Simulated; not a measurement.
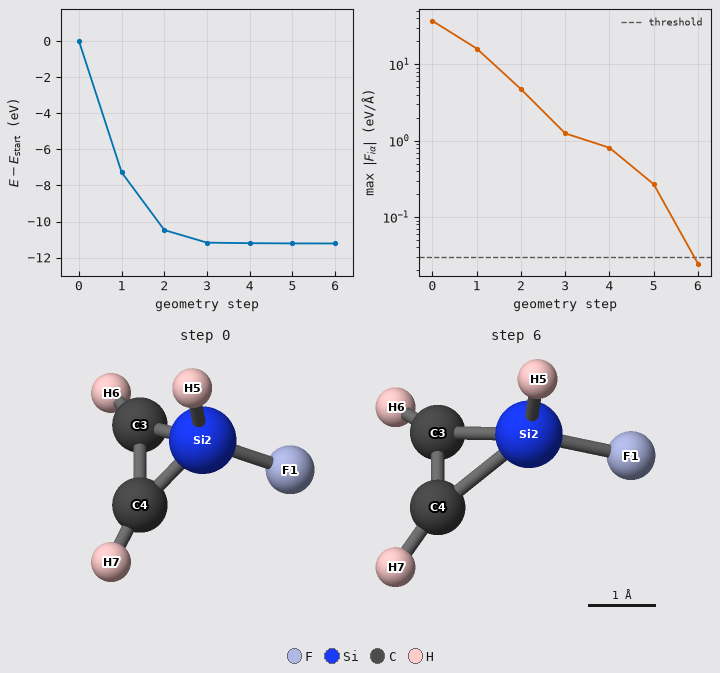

First and last geometry of a relaxation of C₂H₃FSi, with the history of the run. A ball-and-stick model, seen at a tilt.



Method: RKS PBE-D4/def2-SVP.

Input file:
```yaml
crystal:
  periodic: [false, false, false]
  atoms:
    - {symbol: F, position_ang: [-1.434206, -1.123109, 0.377757]}
    - {symbol: Si, position_ang: [-0.522307, -0.115225, -0.340291]}
    - {symbol: C, position_ang: [0.108161, 0.678782, 0.576490]}
    - {symbol: C, position_ang: [0.788530, -0.416684, -0.096852]}
    - {symbol: H, position_ang: [-0.744896, 0.508891, -1.580323]}
    - {symbol: H, position_ang: [0.182852, 1.392186, 1.243673]}
    - {symbol: H, position_ang: [1.621867, -0.924841, -0.180453]}
basis:
  gaussian: {orbitals: def2-SVP}
hamiltonian: {xc: pbe, dispersion: d4}
relax: {f_tol: 0.03, max_steps: 250}
```

Run as
```bash
dft run in.yaml --threads 2 --pin off --events-out ev --progress --plain --max-ram 4352MiB
```

What do the curves and the structures tell?

Answer. It converged. The atom that moves furthest after the best rigid fit is F1 (0.59 Å). By element the largest moves are F 0.59 Å, H 0.57 Å, Si 0.28 Å, C 0.24 Å. Some distances before and after: Si2–C3 1.367 → 1.809 Å, C3–H6 0.980 → 1.103 Å, F1–Si2 1.537 → 1.640 Å, C3–C4 1.455 → 1.363 Å. Among the angles between lasting bonds that change: F1–Si2–H5 127.5° → 105.4°, C3–Si2–C4 64.3° → 44.3°, C3–Si2–H5 114.0° → 126.4°. The energy falls by 11.217 eV in 6 geometry steps. Largest force component: 37 eV/Å at the start, 0.025 eV/Å at the end. Cost: 7 s on 2 threads of Arm Neoverse V2, with other jobs on the host.

```json
{"step": "0", "E − E(0), eV": "0.0000", "largest force component, eV/Å": "37.0882"}
{"step": "1", "E − E(0), eV": "-7.2781", "largest force component, eV/Å": "16.1181"}
{"step": "2", "E − E(0), eV": "-10.4758", "largest force component, eV/Å": "4.7385"}
{"step": "3", "E − E(0), eV": "-11.1724", "largest force component, eV/Å": "1.2480"}
{"step": "4", "E − E(0), eV": "-11.2021", "largest force component, eV/Å": "0.8091"}
{"step": "5", "E − E(0), eV": "-11.2148", "largest force component, eV/Å": "0.2693"}
{"step": "6", "E − E(0), eV": "-11.2174", "largest force component, eV/Å": "0.0245"}
```
